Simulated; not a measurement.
# Phonon sideband

A model of a colour centre with displaced harmonic modes; the modes are chosen for illustration and stand for no material. The left panel shows two vibrations and how strongly an electronic transition excites each, the right one the spectrum that follows at 300 K. The transition without any vibration lies at 4.056 eV (dashed).

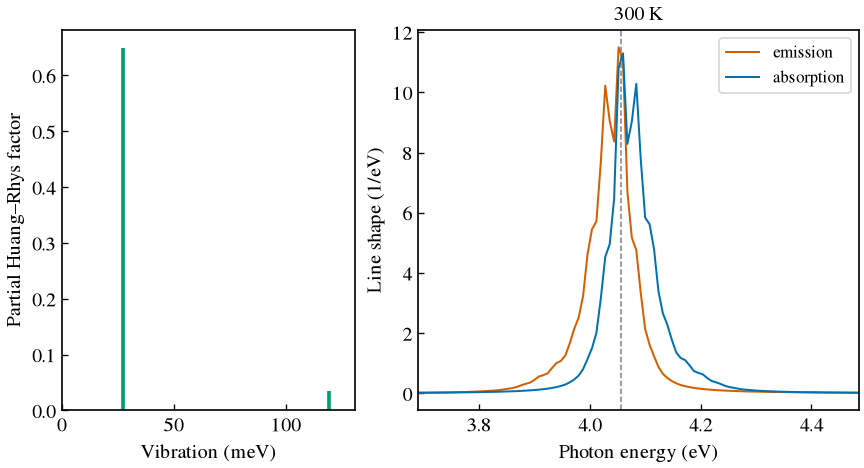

The Huang–Rhys factors add up to 0.68, the mean number of quanta that the transition leaves behind at low temperature. The mode at 27.4 meV carries the largest part of the relaxation energy, which is 0.02 eV in all. At absolute zero the zero-phonon line has a share exp(−0.68) = 0.50 of the line shape, before the factor of the photon energy that emission and absorption add; the rest makes the sideband.

Values given without a source come from calculations.

Cost of the run (sum-sidebands (post-processing)): 0.21 s of wall time on 1 thread of Arm Neoverse N1, shared host.
